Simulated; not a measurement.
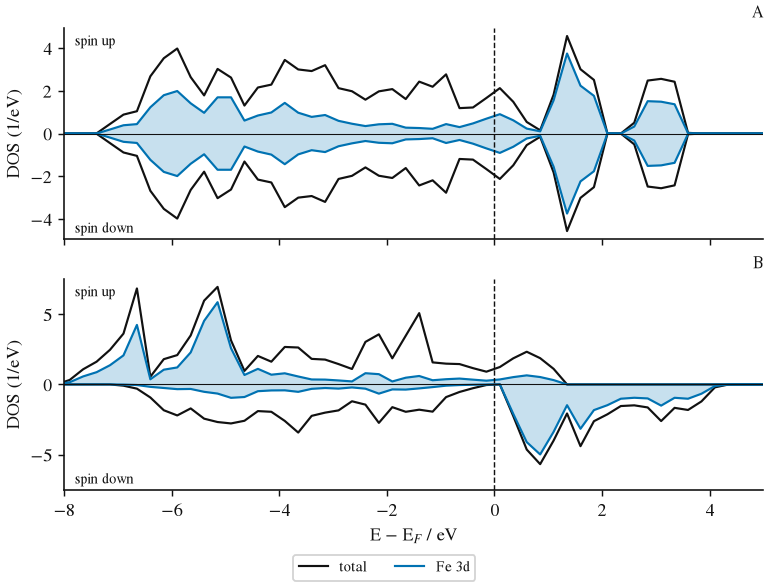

Spin-resolved densities of states of FeO₂, space group P4_2/mnm (No. 136), 6 atoms in the cell, a structure borrowed from another compound, in two magnetic states on the same cell (spin down negative; each from its own Fermi level). Level of theory: DFT with r2SCAN, PAW plane waves, spin-polarised, 5×5×8 k mesh, 500 eV cutoff, Fermi-Dirac smearing of 0.012 eV.

Question: Which panel is which state: antiferromagnetic and ferromagnetic?

Answer: A is antiferromagnetic (net moment 0.0 μB, local moments 7.4 μB in all, metal); B is ferromagnetic (net moment 8.0 μB, local moments 8.1 μB in all, half-metal). Unequal spin channels mark a net moment; equal ones mean that moments cancel or are absent.

Question: Which of these states is lowest in energy?

Answer: The ferromagnetic one; the antiferromagnetic state lies 17 meV an atom higher. Other orders weren't compared here.

The structure was built from a prototype or by substitution, so it need not be a known phase.

Timing: of two timed runs behind this (inputs of 6 atoms), the shorter needed 77 s of wall time and the longer 2.3 min, on one thread (processor not recorded). The program was a development build.
